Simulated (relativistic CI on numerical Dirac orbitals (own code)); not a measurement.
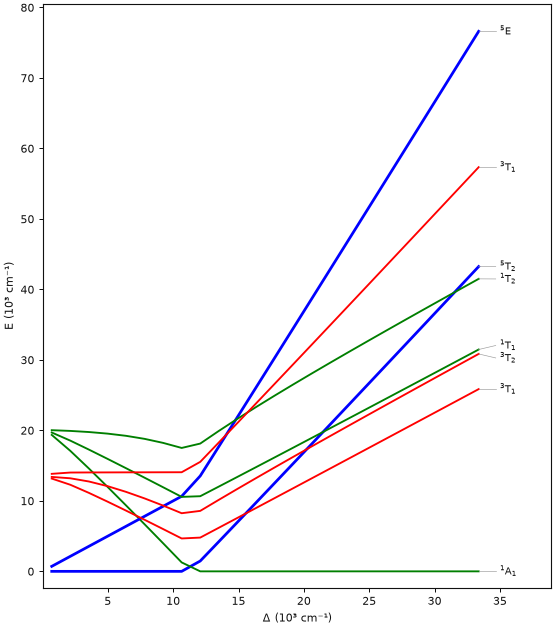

Energies of the terms of d⁶ in an octahedral field as Δ is swept, with B = 710 cm⁻¹, C = 2,630 cm⁻¹. Parametric ligand-field model of a d shell (Racah B and C, crystal field, no spin-orbit coupling), computed by exact diagonalisation. Parity subscripts are left off.

Describe the ground state along the sweep.

The ground state changes: ⁵T₂ from Δ = 710 cm⁻¹, then ¹A₁ from Δ = 12,070 cm⁻¹. This is a change of spin, from S = 2.0 to S = 0.0, between Δ = 10,650 cm⁻¹ and Δ = 12,070 cm⁻¹. At Δ = 24,850 cm⁻¹ the lowest spin-allowed transitions from ¹A₁ go to ¹T₁ at 23,100 cm⁻¹ (433 nm), ¹T₂ at 32,600 cm⁻¹ (306 nm) and ¹T₂ at 47,500 cm⁻¹ (211 nm).
